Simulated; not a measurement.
```yaml
crystal:
  periodic: [false, false, false]
  atoms:
    - {symbol: Ge, position_ang: [-2.124353, -0.454643, 0.162657]}
    - {symbol: Ge, position_ang: [-0.179548, 0.554879, 1.199609]}
    - {symbol: Ge, position_ang: [1.215792, 1.590583, -0.490666]}
    - {symbol: Ge, position_ang: [1.086276, -1.128438, 2.399951]}
    - {symbol: H, position_ang: [-3.021162, -1.119030, 1.220758]}
    - {symbol: H, position_ang: [-2.947742, 0.602269, -0.592201]}
    - {symbol: H, position_ang: [-1.668037, -1.528792, -0.838904]}
    - {symbol: H, position_ang: [-0.647649, 1.635955, 2.195695]}
    - {symbol: H, position_ang: [2.449359, 2.247235, 0.151281]}
    - {symbol: H, position_ang: [0.428412, 2.662680, -1.262202]}
    - {symbol: H, position_ang: [1.691537, 0.519359, -1.486233]}
    - {symbol: H, position_ang: [0.219156, -1.788237, 3.485282]}
    - {symbol: H, position_ang: [2.324578, -0.504962, 3.065587]}
    - {symbol: H, position_ang: [1.552243, -2.214706, 1.416051]}
basis:
  gaussian: {orbitals: "def2-TZVPPD.json"}
correlation: {method: ccsd_t}
```

Work out the structure from the coordinates.

Formula Ge₄H₁₀. This geometry has C3v symmetry. Coordination: 4 Ge tetrahedral.

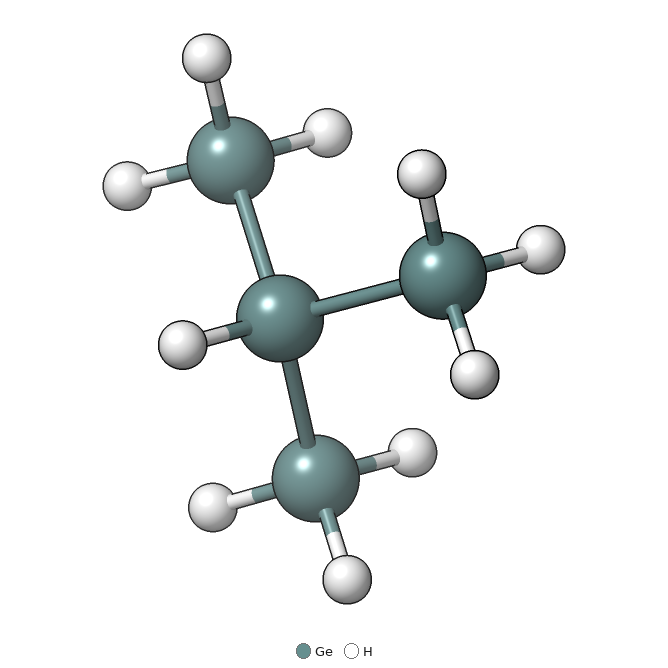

Source: calculation with the program.

Time and hardware: the CCSD(T)/def2-TZVPPD run behind this (14 atoms in its input) took 19 s (wall time) on one NVIDIA H100 GPU, with 11 threads (processor not recorded). The program was a development build.
